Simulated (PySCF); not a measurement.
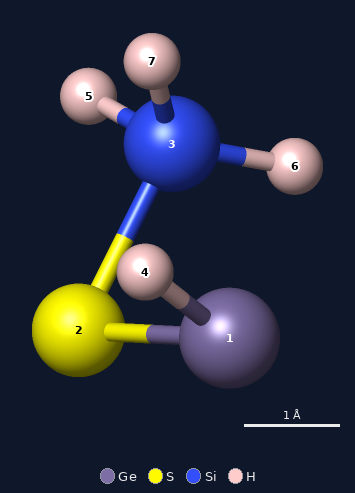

*The starting structure (ball-and-stick view, seen at an oblique angle; atoms are numbered from 1 in the order of the input). Sticks mark near contacts.*

**Geometry relaxation, with input and output: GeSiH4S**

GeSiH4S, multiplicity 3, SMILES [SiH3][S][GeH], computed with PBE0-D3(BJ)/def2-SVP geometry optimisation, gas phase (PySCF 2.14.0).

Input file
```
{"job": {"xc": "PBE0", "basis": "def2-SVP", "d3": "d3bj", "grid": 2, "kind": "geom", "shake": 0.01}, "charge": 0, "multiplicity": 3}
Ge     1.908403    -0.540806    -0.326359
S      0.526608    -0.650720     1.464224
Si    -0.901311    -0.053178    -0.120055
H      2.310404     1.050456    -0.177574
H     -2.090690     0.075339     0.728721
H     -1.126979    -1.203417    -0.971258
H     -0.595817     1.288322    -0.620546
```

The first line tells a small driver script what to run in PySCF; the rest is the geometry in Å.

Command:
```bash
OMP_NUM_THREADS=1 python <driver script> task.json out
```

The program's output
```
step   0  E = -2766.03654472  max force = 0.033909
step   1  E = -2766.04637282  max force = 0.027390
step   2  E = -2766.05338930  max force = 0.013076
step   3  E = -2766.05530675  max force = 0.002211
step   4  E = -2766.05542789  max force = 0.000681
step   5  E = -2766.05547427  max force = 0.000219
step   6  E = -2766.05547865  max force = 0.000090
optimisation converged
```

Trajectory as extended XYZ (Å, eV, eV/Å), 7 frames, from step=0 to step=6
```
7
Properties=species:S:1:pos:R:3:forces:R:3 step=0 energy=-75267.68816
Ge    1.9084   -0.5408   -0.3264    0.4087   1.0442   0.8084
S     0.5266   -0.6507    1.4642    0.0738  -0.1386  -0.9124
Si   -0.9013   -0.0532   -0.1201    0.2066  -0.1899   1.7437
H     2.3104    1.0505   -0.1776    0.0457  -0.8407  -0.4401
H    -2.0907    0.0753    0.7287   -0.7592   0.1820   0.1461
H    -1.1270   -1.2034   -0.9713   -0.0967  -0.3494  -0.8160
H    -0.5958    1.2883   -0.6206    0.1212   0.2925  -0.5296
7
Properties=species:S:1:pos:R:3:forces:R:3 step=1 energy=-75267.95560
Ge    2.0162   -0.5178   -0.2595    0.1224   0.8226   0.6372
S     0.5206   -0.6364    1.4328    0.0595  -0.0626  -0.8583
Si   -0.9631   -0.0605   -0.0873    0.0540  -0.1987   1.4085
H     2.4821    1.0327   -0.2422    0.0134  -0.6635  -0.2633
H    -2.1887    0.0484    0.7395   -0.3881   0.0972   0.0367
H    -1.1649   -1.1891   -1.0001    0.0255  -0.1016  -0.5509
H    -0.6717    1.2888   -0.6061    0.1132   0.1067  -0.4099
7
Properties=species:S:1:pos:R:3:forces:R:3 step=2 energy=-75268.14653
Ge    2.1085   -0.4654   -0.1983   -0.1514   0.1011   0.3919
S     0.5296   -0.6334    1.3959   -0.0029   0.0348  -0.5798
Si   -1.0247   -0.0735   -0.0387   -0.1043  -0.1409   0.6724
H     2.6382    1.0028   -0.2892    0.1088  -0.0427  -0.1115
H    -2.2942    0.0317    0.7568    0.0615   0.0037  -0.0503
H    -1.1968   -1.1645   -1.0355    0.0538   0.1097  -0.1543
H    -0.7301    1.2684   -0.6139    0.0345  -0.0657  -0.1684
7
Properties=species:S:1:pos:R:3:forces:R:3 step=3 energy=-75268.19871
Ge    2.1625   -0.4214   -0.1530   -0.0407  -0.1137   0.0325
S     0.5245   -0.6093    1.3415    0.0219   0.0262  -0.0128
Si   -1.0855   -0.0864   -0.0057   -0.0689   0.0161  -0.0690
H     2.8223    0.9798   -0.2971    0.0321   0.0836   0.0109
H    -2.3493   -0.0013    0.7938    0.0846  -0.0267   0.0170
H    -1.2334   -1.1314   -1.0611   -0.0081   0.0259   0.0185
H    -0.8104    1.2360   -0.6413   -0.0209  -0.0114   0.0029
7
Properties=species:S:1:pos:R:3:forces:R:3 step=4 energy=-75268.20200
Ge    2.1754   -0.4235   -0.1503    0.0142  -0.0235  -0.0030
S     0.5259   -0.5951    1.3288   -0.0102   0.0222  -0.0135
Si   -1.0942   -0.0849   -0.0132   -0.0288   0.0120  -0.0350
H     2.8580    0.9748   -0.2790   -0.0048   0.0041   0.0131
H    -2.3392   -0.0131    0.8112    0.0274  -0.0151   0.0193
H    -1.2516   -1.1309   -1.0649    0.0046   0.0086   0.0112
H    -0.8436    1.2387   -0.6554   -0.0024  -0.0083   0.0079
7
Properties=species:S:1:pos:R:3:forces:R:3 step=5 energy=-75268.20326
Ge    2.1884   -0.4258   -0.1516    0.0113  -0.0062  -0.0095
S     0.5264   -0.5760    1.3139   -0.0051   0.0081  -0.0039
Si   -1.1045   -0.0817   -0.0201    0.0007   0.0020   0.0042
H     2.8920    0.9639   -0.2611   -0.0023  -0.0005   0.0038
H    -2.3313   -0.0275    0.8297   -0.0099  -0.0026   0.0039
H    -1.2634   -1.1302   -1.0677    0.0031  -0.0039  -0.0024
H    -0.8769    1.2432   -0.6660    0.0023   0.0030   0.0040
7
Properties=species:S:1:pos:R:3:forces:R:3 step=6 energy=-75268.20338
Ge    2.1908   -0.4278   -0.1534    0.0033   0.0000  -0.0042
S     0.5270   -0.5702    1.3115    0.0008   0.0034  -0.0012
Si   -1.1071   -0.0804   -0.0200    0.0012  -0.0008   0.0046
H     2.8996    0.9598   -0.2601   -0.0019  -0.0033   0.0014
H    -2.3329   -0.0324    0.8321   -0.0042  -0.0011  -0.0019
H    -1.2623   -1.1290   -1.0682    0.0008  -0.0009  -0.0018
H    -0.8844    1.2460   -0.6647   -0.0002   0.0026   0.0031
```

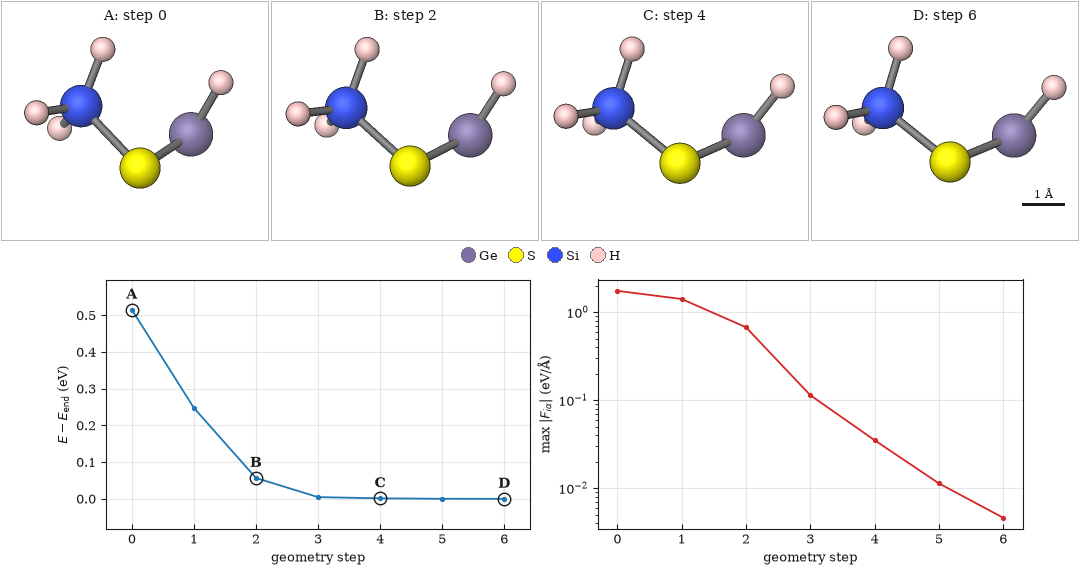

*Frames of the relaxation (ball-and-stick view, seen on its broad side) above the curves, on which the letters mark them (steps are counted from 0).*

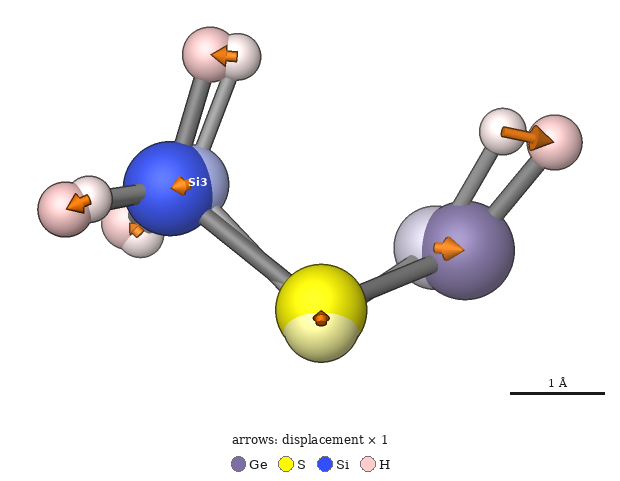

*Start (faint) and end (solid) with the displacements as orange arrows, at true length (ball-and-stick view, seen on its broad side). The two geometries are laid on each other by the best rigid fit.*

Over 6 geometry steps the energy falls by 0.515 eV. The largest force component goes from 1.7 to 0.0046 eV/Å. The atom that moves furthest after the best rigid fit is H4 (0.60 Å). By element the largest moves are H 0.60 Å, Ge 0.35 Å, Si 0.23 Å, S 0.17 Å. Among the contacts that change: Ge1–H4 1.648 → 1.562 Å, S2–Si3 2.215 → 2.164 Å, Ge1–S2 2.264 → 2.221 Å, Si3–H6 1.449 → 1.491 Å. Among the angles that change: S2–Ge1–H4 97.1° → 116.2°, Ge1–S2–Si3 79.3° → 98.4°, H6–Si3–H7 124.0° → 109.7°. (Atoms are counted from 1 in the order of the input.)

Key numbers

| quantity | value |
| --- | --- |
| outcome | converged |
| total energy | −2766.055479 hartree |
| ⟨S²⟩ | 2.005 |
| dipole moment | 1.11 D |
| point group | C1 |
| hardware | 1 CPU thread, shared host |
| wall time | 78 s |
| peak memory | 0.44 GiB |

Hardware: one thread of Arm Neoverse N1. The machine was shared with other jobs.
